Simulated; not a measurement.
```xyz
8

Be   -0.0002   -0.0003    0.0622
C    -0.0071   -0.0192    1.7350
H    -0.8418    0.5578    2.1474
H     0.9114    0.4066    2.1531
H    -0.0961   -1.0360    2.1323
C     0.0065    0.0176   -1.5804
C     0.0115    0.0309   -2.7915
H     0.0158    0.0426   -3.8581
```

Geometry: PBE0-D4/def2-TZVP.

Computed with RKS PBE0-D4/def2-TZVP.

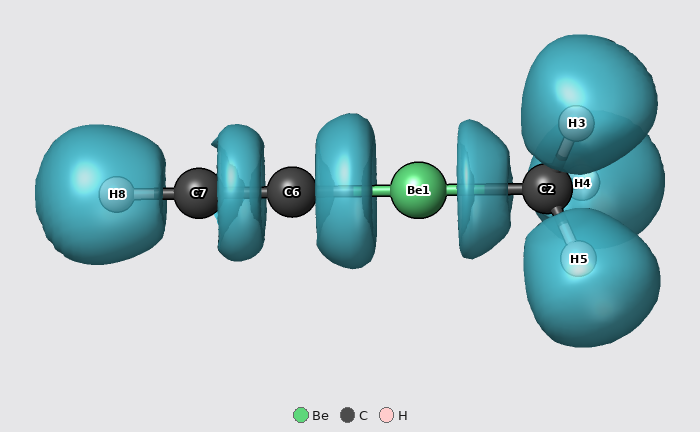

C$_{3}$H$_{4}$Be. Isosurface of the electron localisation function at 0.8 (cyan), seen at a tilt. Only the valence region is drawn (cores and ρ < 0.01 e/Å³ removed).

**Identify the bonds, lone pairs and shells in this picture.**

At this value the surface marks out two regions between bonded Be–C atoms (shared pairs), one region between bonded C–C atoms (shared pairs) and four regions around hydrogen nuclei.

Values along some short contacts:
C–C (1.21 Å): the ELF peaks at about 0.85 between the atoms: a multiple bond. C–Be (1.64 Å): the ELF peaks at about 0.95 between the atoms, as expected for a shared but strongly polarised pair.

Cost: the PBE0-D4/def2-TZVP single point behind this (8 atoms in its input) took 0.85 s on 4 threads of Arm Neoverse V1. The command was `dft run in.yaml --threads 4 --pin off --events-out ev --progress --plain --max-ram 3916MiB`. The host was shared, so the time is rough. The program was a development build.
